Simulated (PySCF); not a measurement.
**C6H4Cl3HfN (Hf(C5H4CN)Cl3): density, localisation and related maps**

```xyz
15

Hf   -0.0413    0.2026   -1.4390
C     0.4405   -0.7768    0.8259
C     1.2045   -1.9766    0.8933
N     1.8242   -2.9537    0.9587
C    -0.9792   -0.6947    0.7186
C    -1.3224    0.6707    0.6672
C    -0.1276    1.4367    0.7484
C     0.9623    0.5503    0.8487
H    -1.6583   -1.5439    0.6741
H    -2.3303    1.0717    0.5647
H    -0.0647    2.5239    0.7191
H     2.0165    0.8115    0.9192
Cl    2.1796    0.2050   -2.1938
Cl   -1.0684    2.0587   -2.4383
Cl   -1.0681   -1.6616   -2.4230
```

Geometry: PBE0-D3(BJ)/def2-SVP; core potentials replace the inner electrons of Hf.

Method: PySCF, B3LYP/def2-SVPD, SCF density, gas phase, scalar-relativistic core potentials on the heavy atoms.

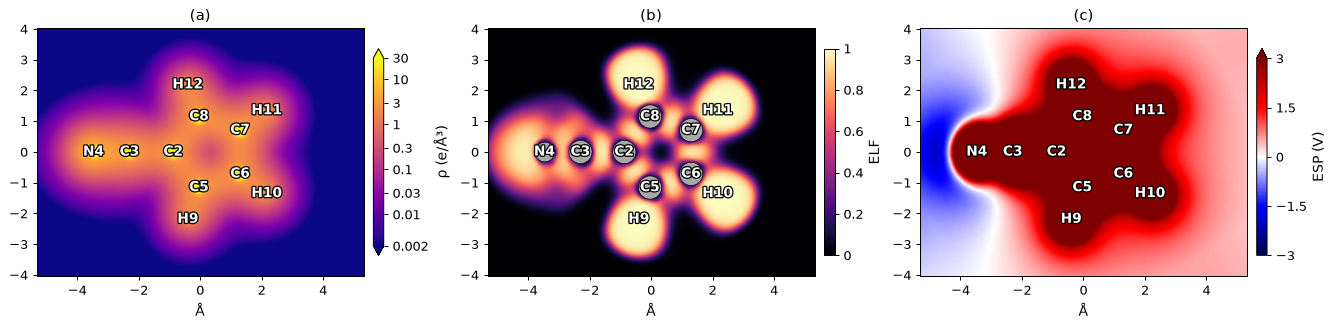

Figure 1. (a) electron density; (b) ELF; (c) electrostatic potential on the plane of atoms C7, C8 and H12. Grey discs cover the atomic cores in the ELF map.

Question: What does the map show?

Answer: The plane passes through C, N and H nuclei.
C–N (1.16 Å): ρ is about 3.5 e/Å³ halfway; the ELF peaks at about 0.85 between the atoms (a multiple bond).
C–C (1.41 Å): the density is about 2 e/Å³ at the midpoint; the ELF peaks at about 0.95 between the atoms, as expected for a covalent bond.
C–H (1.09 Å): ρ is about 2 e/Å³ halfway; the ELF climbs to about 1 towards the hydrogen, as it does in any bond to H: an ordinary covalent bond to hydrogen.
The ELF also peaks beside N4, away from the bonds: lone-pair regions.
In this plane, outside the dense part of the molecule, the potential is most negative (−1.9 V) near N4.

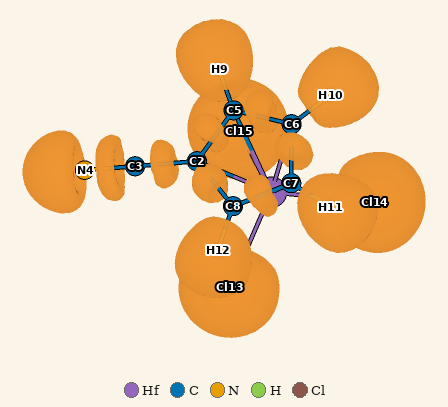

Figure 2. Isosurface of the ELF at 0.8 (orange), seen from one side. Core shells and regions of very low density are left out.

Question: What do the ELF domains correspond to?

Answer: The surface consists of six regions between bonded C–C atoms (shared pairs), one region between bonded C–N atoms (shared pairs), four regions around hydrogen nuclei, one lobe on N, pointing away from the bonds (lone pairs) and three regions wrapped around Cl (the valence shell of each).

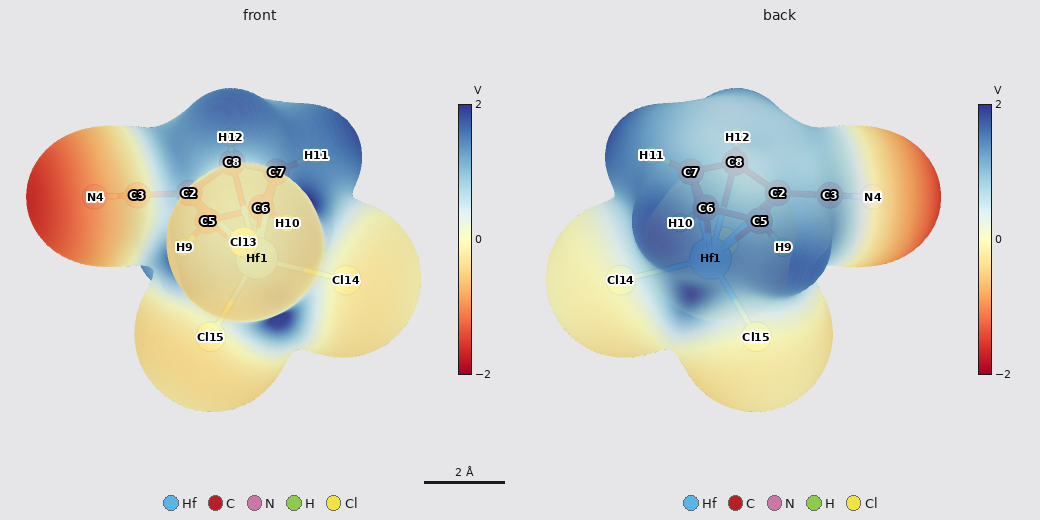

Figure 3. The molecular electrostatic potential painted on the density surface at 0.002 e/bohr³, seen from the front and from behind; the colour scale runs from red (negative) to blue (positive).

Question: Describe the electrostatic potential map.

Answer: The most negative region (about −1.6 V) lies over N4, the most positive (about +1.9 V) over Hf1. N4 is a likely acceptor of a hydrogen bond.

Question: How polar is the molecule by this calculation?

Answer: Its dipole moment is 5.18 D.

Timing: the TDDFT B3LYP/def2-SVPD run behind this (15 atoms in its input) took 14 min of wall time on one thread of AMD EPYC, with a peak memory of 1.6 GiB. The host was shared with other jobs.
